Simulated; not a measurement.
# Ti3W2N5: further runs on a relaxed guess, part 2 of 2

Aim: for this structure of Ti3W2N5, compute bands, density of states and charges and repeat the electronic structure at other levels of theory.

DFT PBE, scalar-relativistic, plane waves, PAW.

## (3) The same geometry with r2SCAN

File input.yaml:

```yaml
crystal:
  lattice:
    - [2.8740868319, 0.0, 0.0]
    - [-1.437043416, 2.4890322091, 0.0]
    - [0.0, 0.0, 13.9571035915]
  atoms:
    - { symbol: Ti, position: [0.3333333333, 0.6666666667, 0.0953433492] }
    - { symbol: Ti, position: [0.3333333333, 0.6666666667, 0.5] }
    - { symbol: Ti, position: [0.3333333333, 0.6666666667, 0.9046566508] }
    - { symbol: W, position: [0.3333333333, 0.6666666667, 0.298625661] }
    - { symbol: W, position: [0.3333333333, 0.6666666667, 0.701374339] }
    - { symbol: "N", position: [0.0, 0.0, 0.0] }
    - { symbol: "N", position: [0.0, 0.0, 0.2026081693] }
    - { symbol: "N", position: [0.0, 0.0, 0.3959558357] }
    - { symbol: "N", position: [0.0, 0.0, 0.6040441643] }
    - { symbol: "N", position: [0.0, 0.0, 0.7973918307] }
basis:
  ecutwfc: 500
kpoints:
  mp_grid: { grid: [18, 18, 4] }
  band_path:
    path:
      - [[0.0, 0.0, 0.0], [0.5, 0.0, 0.0], [0.33333333, 0.33333333, 0.0], [0.0, 0.0, 0.0], [0.0, 0.0, 0.5], [0.5, 0.0, 0.5], [0.33333333, 0.33333333, 0.5], [0.0, 0.0, 0.5]]
      - [[0.5, 0.0, 0.5], [0.5, 0.0, 0.0]]
      - [[0.33333333, 0.33333333, 0.5], [0.33333333, 0.33333333, 0.0]]
    npoints: 14
hamiltonian:
  xc: r2scan
scf:
  occupations: { method: gaussian, width: 0.1 }
  n_extra_bands: 25
output:
  forces: true
  stress: true
  eigenvalues: true
  populations: true
  dos: { projected: true, de: 0.02, nscf_kmesh: { grid: [22, 22, 5] } }
  bader: true
  write_density: true
  write_potential: true
  elf: true
  volumetric_format: npy
```

Launch:

```
$ dft run input.yaml --threads 1 --pin off --max-ram 2560MiB --backend cpu --events-out ev --progress --plain --runs-dir out
```

The program printed:

```text
Warning: RAYON_NUM_THREADS=1 ignored (pool sized by the plan → 1); use --threads N
scf.n_extra_bands = 25 over 45 filled bands (N_el = 89.0): the run solves 70 bands
Engine: dft, x86_64-unknown-linux-gnu
Pseudopotentials: kind: paw
Pseudopotential: Ti, paw, valence charge 12, recommended cutoff 500 eV (meta_gga), Ti.paw
Pseudopotential: W, paw, valence charge 14, recommended cutoff 500 eV (meta_gga), W.paw
Pseudopotential: N, paw, valence charge 5, recommended cutoff 500 eV (meta_gga), N.paw
Functional definition: r2SCAN
  parameter k0 = 0.174
  parameter k1 = 0.065
  parameter a1 = 4.9479
  exchange = r2scan_x(k0 = k0, k1 = k1, a1 = a1)
  correlation = r2scan_c
Crystal: 10 atoms, lattice volume = 99.845 Å³
Basis set: ecut = 500 eV, 2523 PW (Γ), exchange–correlation on 96×96×432 points (64 copies of the dense FFT grid, shifted against one another)
Bands: 70, of which v1, the nominal top of the filled ones, is band 45 counted from 1 (44 counted from 0)
Symmetry: 12 space group operations
Space group: P-6m2 (ITA 187), of the structure as read, at distance tolerance 4.6e-5 Å
k-points: 111 of 1296 (time reversal used)
Non-local potential: Ti, projectors of the file, l = 0: 3, l = 1: 2, l = 2: 3, l = 3: 1
Non-local potential: W, projectors of the file, l = 0: 3, l = 1: 2, l = 2: 2, l = 3: 1
Non-local potential: N, projectors of the file, l = 0: 2, l = 1: 2, l = 2: 1
PAW form: soft (Blöchl's): semilocal exchange-correlation on the pseudo side does not see the compensation charge
PAW frozen core: Ti, regenerated for the run's functional (the file was generated under x = pbe(κ = 0.804, μ = 0.2195149727645171), c = pbe(β = 0.06672455060314922))
PAW frozen core: W, regenerated for the run's functional (the file was generated under x = pbe(κ = 0.804, μ = 0.2195149727645171), c = pbe(β = 0.06672455060314922))
PAW frozen core: N, regenerated for the run's functional (the file was generated under x = pbe(κ = 0.804, μ = 0.2195149727645171), c = pbe(β = 0.06672455060314922))
PAW one-centre angular grid: Ti, 590 points (default); XC on 160 Gauss nodes
PAW one-centre angular grid: W, 590 points (default); XC on 160 Gauss nodes
PAW one-centre angular grid: N, 302 points (default); XC on 160 Gauss nodes
Initial density: superposition of atomic densities (neutral atoms: chi_scale 0, normalization atom), corrected by the library's trained network
Initial wavefunctions: pseudopotential atomic-orbital guess
Functional: x = r2scan, c = r2scan; τ floored in thin density (d = 2e-4 eV/Å³)
SCF iter   1: F=—  HF=-30243.724955 eV  |F-HF|=—  |Δ(HF+E_count)|=         —  Δρ=1.41e-2  dr2=2.51e-1  dr2_τ=6.45e-1  ethr=1.77e-3  ⟨swp⟩=5.2  Hψ=31578  notcnv=0  defer=221
preconditioner: auto → Kerker (q_TF=auto, 2.677 Å⁻¹)  [metal: Δε(μ)=0.004 eV  Ē_g=11.764 eV  σ=0.100 eV  W_gap=0.02  n_scr=28 (ndim 8)  ℏωp=26.0 eV  f_vac=0.000  D(μ)=3.44/eV (n_scr^D=10)]
SCF iter   2: F=—  HF=-30244.220271 eV  |F-HF|=—  |Δ(HF+E_count)|=   4.95e-1  Δρ=9.23e-3  dr2=1.64e-1  dr2_τ=3.05e-3  ethr=2.82e-4  ⟨swp⟩=2.0  Hψ=12355  notcnv=0  defer=2089
SCF iter   3: F=—  HF=-30244.224595 eV  |F-HF|=—  |Δ(HF+E_count)|=   4.32e-3  Δρ=4.58e-3  dr2=2.85e-2  dr2_τ=5.07e-3  ethr=1.84e-4  ⟨swp⟩=2.0  Hψ=8494  notcnv=0  defer=2089
SCF iter   4: F=—  HF=-30244.221485 eV  |F-HF|=—  |Δ(HF+E_count)|=   3.11e-3  Δρ=1.57e-3  dr2=1.18e-2  dr2_τ=3.05e-4  ethr=3.21e-5  ⟨swp⟩=1.9  Hψ=8436  notcnv=0  defer=2089
SCF iter   5: F=—  HF=-30244.221196 eV  |F-HF|=—  |Δ(HF+E_count)|=   2.90e-4  Δρ=1.03e-3  dr2=1.81e-3  dr2_τ=1.59e-4  ethr=1.32e-5  ⟨swp⟩=1.9  Hψ=6119  notcnv=0  defer=2089
SCF iter   6: F=—  HF=-30244.221170 eV  |F-HF|=—  |Δ(HF+E_count)|=   2.59e-5  Δρ=5.37e-4  dr2=1.29e-3  dr2_τ=3.03e-5  ethr=2.04e-6  ⟨swp⟩=1.9  Hψ=7775  notcnv=0  defer=2085
SCF iter   7: F=—  HF=-30244.221156 eV  |F-HF|=—  |Δ(HF+E_count)|=   1.34e-5  Δρ=1.82e-4  dr2=1.02e-4  dr2_τ=4.21e-6  ethr=1.44e-6  ⟨swp⟩=1.6  Hψ=6227  notcnv=0  defer=2080
SCF iter   8: F=—  HF=-30244.221152 eV  |F-HF|=—  |Δ(HF+E_count)|=   4.25e-6  Δρ=5.67e-5  dr2=1.03e-5  dr2_τ=2.36e-7  ethr=1.15e-7  ⟨swp⟩=1.9  Hψ=7702  notcnv=0  defer=2080
SCF iter   9: F=—  HF=-30244.221151 eV  |F-HF|=—  |Δ(HF+E_count)|=   9.18e-7  Δρ=1.78e-5  dr2=5.60e-7  dr2_τ=2.56e-8  ethr=1.16e-8  ⟨swp⟩=2.0  Hψ=8744  notcnv=0  defer=2080
SCF iter  10: F=-30244.221151 eV  HF=-30244.221151 eV  |F-HF|=1.14e-8  |Δ(HF+E_count)|=   4.02e-8  Δρ=5.85e-6  dr2=3.38e-8  dr2_τ=5.51e-9  ethr=1.12e-10  ⟨swp⟩=13.3  Hψ=56196  notcnv=0
SCF 1 converged in 10 iterations: F = -30244.221151 eV  dr2 = 3.38e-8
NSCF: frozen V_eff on 129 k-points
NSCF: frozen V_eff on 156 k-points
SCF converged after 10 iterations
Free energy (F): -30244.221151 eV
Harris-Foulkes:  -30244.221151 eV  (|F-HF|=1.14e-8)
Internal energy: -30244.204367 eV  (E = F + TS)
E sigma→0 (E₀):  -30244.212759 eV
Entropy (-TS):   -0.016784 eV (-1.678 meV/atom)
Fermi energy:    18.546578 eV
--- Per-component energies (eV) ---
  E_band       = -487.129482
  E_kinetic    = 2390.058383
  E_local      = -3920.388778  (includes V_loc(G=0)·N_el)
  E_nonlocal   = 243.170021
  E_hartree    = 1487.876614
  E_xc         = -1083.304482
  E_vxc        = -1351.289828  (∫ρ·V_xc dr)
  E_paw        = -20999.109298  (= ΣΔE_a)
  E_vpaw       = -902.537028  (= ΣTr[D̂ρ^β])
  E_aug_tail   = 0.000285  (compensation charges beyond the density's cutoff)
  E_vtau       = 78.102151  (kinetic-family band-sum trace: ∫τ·v_τ [+ j·A + Jᵃ·Aᵃ] dr)
  E_ewald      = -8360.423020
  E_core_change = -2.084092  (= ΣΔE_core)
  E_smearing   = -0.016784  (= −TS)
  E_closure    = 0.000000  (closes the sum)
  Σ components = -30244.221151   (vs F -30244.221151, Δ=0.00e0)
--- Forces (eV/Å), atoms counted from 1 ---
  atom   1  Ti     0.00000000    -0.00000000    -0.09603101
  atom   2  Ti    -0.00000000     0.00000000    -0.00000000
  atom   3  Ti     0.00000000    -0.00000000     0.09603101
  atom   4  W      0.00000000    -0.00000000     0.02345556
  atom   5  W      0.00000000    -0.00000000    -0.02345556
  atom   6  N      0.00000000    -0.00000000    -0.00000000
  atom   7  N      0.00000000    -0.00000000     0.18324057
  atom   8  N      0.00000000    -0.00000000    -0.20817138
  atom   9  N      0.00000000    -0.00000000     0.20817138
  atom  10  N      0.00000000    -0.00000000    -0.18324057
  max |Σ_I F_I| component: 8.05e-16 eV/Å
--- Stress (GPa, compression-positive) ---
       -4.244241       0.000000       0.000000
       -0.000000      -4.244241       0.000000
        0.000000       0.000000      -4.504525
  P = ⅓ Tr σ = -4.3310 GPa (-43.310 kbar)
--- Band table (eV; the first three rows and the last of 111) ---
  k-point 0: bands = ["-58.9880", "-58.9879", "-40.9298", "-40.7941", "-40.7322", "-22.7575", "-22.7501", "-22.1696", "-22.1696", "-22.1696", "-22.1696", "-16.3629", "-16.3096", "-15.8312", "-15.7678", "-15.7678", "-15.6974", "-15.6974", "-15.6522", "-15.6522", "-0.4168", "-0.0971", "1.2769", "1.8783", "2.5740", "9.2123", "9.6335", "12.5339", "13.0872", "13.2152", "13.2152", "13.2739", "13.2739", "14.4308", "14.4308", "14.4733", "14.4733", "15.2221", "15.5973", "15.5973", "15.6938", "17.6514", "17.9971", "18.4873", "18.4873", "18.7883", "18.7883", "19.6408", "19.6408", "19.7547", "19.7547", "19.9918", "20.8829", "21.3277", "21.3277", "21.6414", "21.6414", "21.6787", "21.6787", "21.8967", "21.8967", "22.0110", "22.4668", "22.4668", "22.5448", "22.9450", "22.9450", "24.5573", "26.2544", "26.5097"]
  k-point 1: bands = ["-58.9880", "-58.9879", "-40.9298", "-40.7941", "-40.7322", "-22.7576", "-22.7501", "-22.1696", "-22.1696", "-22.1696", "-22.1696", "-16.3640", "-16.3084", "-15.8313", "-15.7678", "-15.7678", "-15.6974", "-15.6974", "-15.6522", "-15.6522", "-0.4010", "-0.1243", "1.3497", "1.7848", "2.6079", "9.1064", "9.7891", "12.2321", "13.2172", "13.2172", "13.2716", "13.2716", "13.4815", "14.4363", "14.4363", "14.4683", "14.4683", "14.8422", "15.5969", "15.5969", "16.0658", "17.1902", "18.4534", "18.4938", "18.4938", "18.8272", "18.8272", "19.3481", "19.3481", "19.7947", "20.1257", "20.1257", "20.9271", "21.0744", "21.0744", "21.4828", "21.4828", "21.9184", "21.9184", "22.0216", "22.0216", "22.0854", "22.4089", "22.4089", "22.4707", "22.9270", "22.9270", "24.6896", "25.6937", "27.2114"]
  k-point 2: bands = ["-58.9880", "-58.9880", "-40.9298", "-40.7941", "-40.7322", "-22.7577", "-22.7500", "-22.1696", "-22.1696", "-22.1696", "-22.1696", "-16.3651", "-16.3071", "-15.8315", "-15.7678", "-15.7678", "-15.6974", "-15.6974", "-15.6522", "-15.6522", "-0.3820", "-0.1544", "1.4704", "1.6468", "2.6378", "9.0337", "9.9172", "12.0323", "13.2195", "13.2195", "13.2690", "13.2690", "13.8831", "14.4448", "14.4448", "14.4593", "14.4604", "14.4604", "15.5965", "15.5965", "16.5365", "16.6900", "18.5000", "18.5000", "18.8171", "18.8900", "18.8900", "19.1787", "19.1787", "19.5290", "20.4984", "20.4984", "20.7135", "20.7135", "20.9620", "21.4313", "21.4313", "22.0213", "22.0213", "22.1937", "22.1937", "22.2053", "22.2947", "22.2947", "22.3512", "22.9065", "22.9065", "24.9217", "25.2965", "28.0016"]
  k-point 110: bands = ["-58.9053", "-58.9053", "-40.8161", "-40.6763", "-40.6195", "-22.8669", "-22.8667", "-22.7902", "-22.7901", "-22.5429", "-22.5371", "-16.2358", "-16.2013", "-16.2011", "-16.1911", "-16.1333", "-16.1086", "-16.1040", "-16.0621", "-15.6983", "1.7859", "1.8326", "2.0681", "2.0938", "3.5036", "9.9547", "10.1818", "11.0280", "11.3853", "11.5384", "11.6821", "11.8597", "12.0584", "12.6190", "12.7682", "13.2316", "13.3878", "13.5743", "14.2499", "14.6948", "16.5448", "16.6875", "18.6241", "18.7023", "19.1128", "19.3951", "19.6045", "20.3870", "20.5503", "20.9033", "20.9817", "21.0889", "21.2775", "21.9377", "22.0302", "22.1299", "22.3913", "22.9679", "23.4561", "23.6680", "23.7083", "23.7528", "24.4846", "24.5199", "25.2269", "28.1293", "29.2448", "29.4127", "29.9590", "30.0682"]
--- Löwdin populations: 10 sites ---
  site symbol       q [e]
     0     Ti     11.2146
     1     Ti     11.2617
     2     Ti     11.2146
     3      W     13.0279
     4      W     13.0279
     5      N      5.7617
     6      N      5.7670
     7      N      5.7554
     8      N      5.7554
     9      N      5.7670
  spilling = 0.005021 (of n_electrons = 89.000000)
--- Bader charges: 10 sites ---
  site symbol  charge [e]  shift [e]
     0     Ti      1.5135     0.0005
     1     Ti      1.3945     0.0009
     2     Ti      1.5135     0.0005
     3      W      1.7458     0.0020
     4      W      1.7458     0.0020
     5      N     -1.6594     0.0001
     6      N     -1.5675     0.0014
     7      N     -1.5593     0.0015
     8      N     -1.5593     0.0015
     9      N     -1.5675     0.0014
  estimated error of the sums over rays = 7.3e-4 e
```

It took 14 min on 1 thread of Intel Xeon at 2.50GHz (Skylake/Cascade Lake), shared host; peak memory 1.3 GiB.

By site:

| atom | Löwdin electrons | Bader charge (e) | Bader volume (Å³) |
| --- | --- | --- | --- |
| Ti1 | 11.21 | +1.51 | 9.1 |
| Ti2 | 11.26 | +1.39 | 9.5 |
| Ti3 | 11.21 | +1.51 | 9.1 |
| W4 | 13.03 | +1.75 | 10.9 |
| W5 | 13.03 | +1.75 | 10.9 |
| N6 | 5.76 | -1.66 | 10.7 |
| N7 | 5.77 | -1.57 | 10.0 |
| N8 | 5.76 | -1.56 | 9.9 |
| N9 | 5.76 | -1.56 | 9.9 |
| N10 | 5.77 | -1.57 | 10.0 |

The Löwdin counts miss 0.45 of the 89 electrons, which the atomic orbitals do not span, so they are no charges.

From bands.tsv, the levels nearest the Fermi level at the path's corners, in eV from the Fermi level:

| point | band 41 | band 42 | band 43 | band 44 | band 45 | band 46 | band 47 | band 48 |
| --- | --- | --- | --- | --- | --- | --- | --- | --- |
| Γ | -2.85 | -0.90 | -0.55 | -0.06 | -0.06 | 0.24 | 0.24 | 1.09 |
| M | -3.05 | -2.56 | -0.95 | -0.55 | 0.22 | 2.27 | 2.36 | 2.48 |
| K | -2.02 | -1.84 | 0.00 | 0.32 | 0.60 | 0.82 | 1.12 | 1.23 |
| Γ | -2.85 | -0.90 | -0.55 | -0.06 | -0.06 | 0.24 | 0.24 | 1.09 |
| A | -2.01 | -1.86 | -0.05 | -0.05 | 0.27 | 0.34 | 0.34 | 0.63 |
| L | -3.01 | -2.79 | -0.86 | -0.59 | 0.22 | 2.39 | 2.41 | 2.44 |
| H | -2.00 | -1.86 | 0.08 | 0.16 | 0.57 | 0.85 | 1.06 | 1.84 |
| A | -2.01 | -1.86 | -0.05 | -0.05 | 0.27 | 0.34 | 0.34 | 0.63 |
| L | -3.01 | -2.79 | -0.86 | -0.59 | 0.22 | 2.39 | 2.41 | 2.44 |
| M | -3.05 | -2.56 | -0.95 | -0.55 | 0.22 | 2.27 | 2.36 | 2.48 |
| H | -2.00 | -1.86 | 0.08 | 0.16 | 0.57 | 0.85 | 1.06 | 1.84 |
| K | -2.02 | -1.84 | 0.00 | 0.32 | 0.60 | 0.82 | 1.12 | 1.23 |

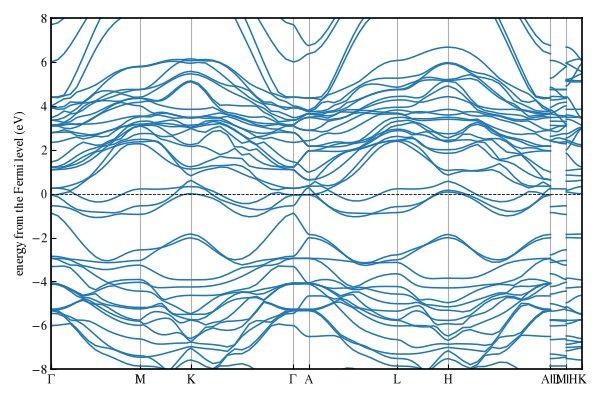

Bands along the path. Deeper bands lie below the window drawn.

States per cell in windows of 1 eV, from dos.tsv and pdos.tsv (zero at the Fermi level):

| from | to | total | Ti 3d | W 5d | N 2p |
| --- | --- | --- | --- | --- | --- |
| -8 | -7 | 4.48 | 0.41 | 0.97 | 2.64 |
| -7 | -6 | 4.33 | 0.40 | 0.87 | 2.64 |
| -6 | -5 | 6.46 | 0.71 | 1.13 | 4.29 |
| -5 | -4 | 8.00 | 1.16 | 1.03 | 5.51 |
| -4 | -3 | 4.08 | 0.80 | 0.88 | 2.24 |
| -3 | -2 | 2.80 | 0.30 | 1.58 | 0.79 |
| -2 | -1 | 0.48 | 0.24 | 0.13 | 0.07 |
| -1 | 0 | 4.71 | 3.64 | 0.39 | 0.30 |
| 0 | 1 | 2.12 | 1.27 | 0.54 | 0.21 |
| 1 | 2 | 5.14 | 2.64 | 1.68 | 0.61 |
| 2 | 3 | 9.87 | 5.19 | 2.86 | 1.22 |
| 3 | 4 | 11.70 | 6.79 | 2.53 | 1.42 |
| 4 | 5 | 7.60 | 3.49 | 1.61 | 1.87 |
| 5 | 6 | 4.37 | 1.41 | 1.09 | 1.50 |

Below -8 eV lie 54 or so more states.

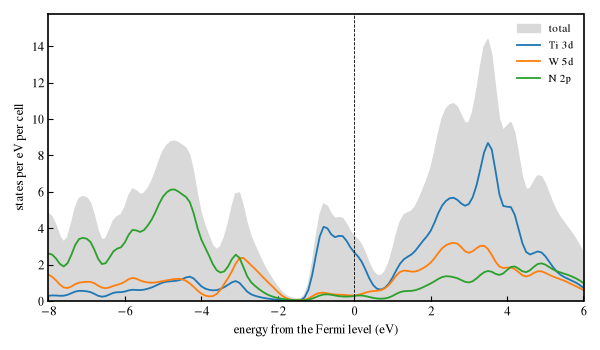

Total and projected density of states, smoothed over about 0.40 eV.

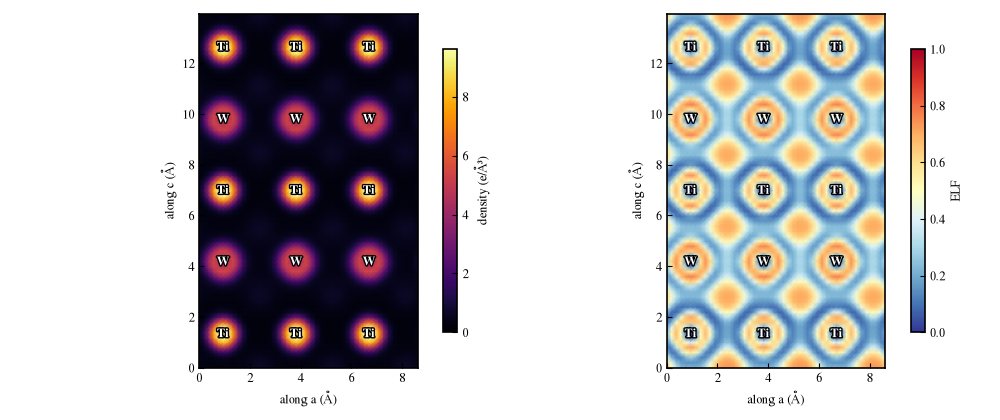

Density (left) and ELF (right) in a lattice plane of the grid's cell (edges 2.87 and 13.96 Å, at 0.667 of the third edge), which holds Ti and W. Only atoms in the plane are labelled. Both are smooth fields of the valence electrons: close to the nuclei they are not physical.

Outside the cores ELF peaks at 0.84 beside N, off the lines to its neighbours, 0.7 Å from N; 0.84 in the shell around N, 0.7 Å from N; 0.79 between the atoms, 1.7 Å from Ti.

## (4) The levels side by side

| level | gap (eV) | pressure (GPa) | CPU time | against the first |
| --- | --- | --- | --- | --- |
| PBE | 0.00 | 0.0 | 9.3 min | × 1 |
| r2SCAN | 0.00 | -4.3 | 14 min | × 1.5 |

All at the geometry relaxed with the first.

## (5) What came out

The summary covers parts 1 to 2.

```
                          quantity                                           value
                               gap                                    none (metal)
         states at the Fermi level                            4.33 per eV per cell
                     Bader charges  Ti +1.34 to +1.45, W +1.68, N -1.59 to -1.50 e
                      gap (r2SCAN)                                    none (metal)
states at the Fermi level (r2SCAN)                            3.46 per eV per cell
            Bader charges (r2SCAN)  Ti +1.39 to +1.51, W +1.75, N -1.66 to -1.56 e
```

**Reading.** Bands cross the Fermi level: a metal at this level of theory. Of the projected weight within 0.25 eV of the Fermi level, the largest part is Ti 3d (77 %). Charge transfer between the atoms is strong (Bader charges up to 1.7 e). All levels find a metal. At this fixed cell r2SCAN gives -4.3 GPa, so it would relax to a smaller volume. These runs have no spin-orbit coupling; with W it would split and shift bands. Spin polarisation is off in the runs that give these values; a magnetic solution could lie lower.
